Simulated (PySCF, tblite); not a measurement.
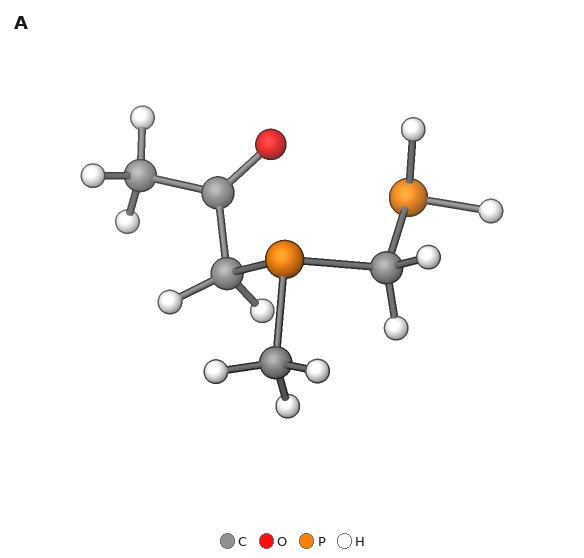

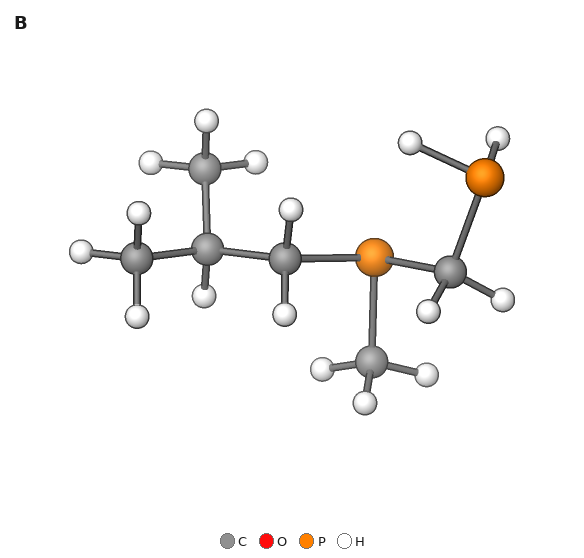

Two related species, optimised with GFN2-xTB; properties computed with PySCF 2.14.0. Both: charge 0, singlet.

What are A and B?

A is C5H12OP2 (CC(=O)CP(C)CP), B is C6H16P2 (CC(C)CP(C)CP).

Compare them. With PBE0/pcSseg-1: dipole moment (D), HOMO–LUMO gap (eV), HOMO energy (Kohn–Sham orbital) (eV).

```csv
quantity,A,B
dipole moment (D),3.37,1.80
HOMO–LUMO gap (eV),5.87,7.23
HOMO energy (Kohn–Sham orbital) (eV),−6.52,−6.62
```

Each is one conformer, and GFN2-xTB frequency runs at these geometries show minima.

The geometry is semi-empirical. Around P such bond lengths and angles can be off by a tenth of an ångström or more and by several degrees, and values that hang on the shape move with them.

Cost: of two of the runs behind this (PBE0/pcSseg-1 NMR shielding; inputs of 20 to 24 atoms), the shorter took 39 s of wall time and the longer 42 s, on one thread (processor not recorded).
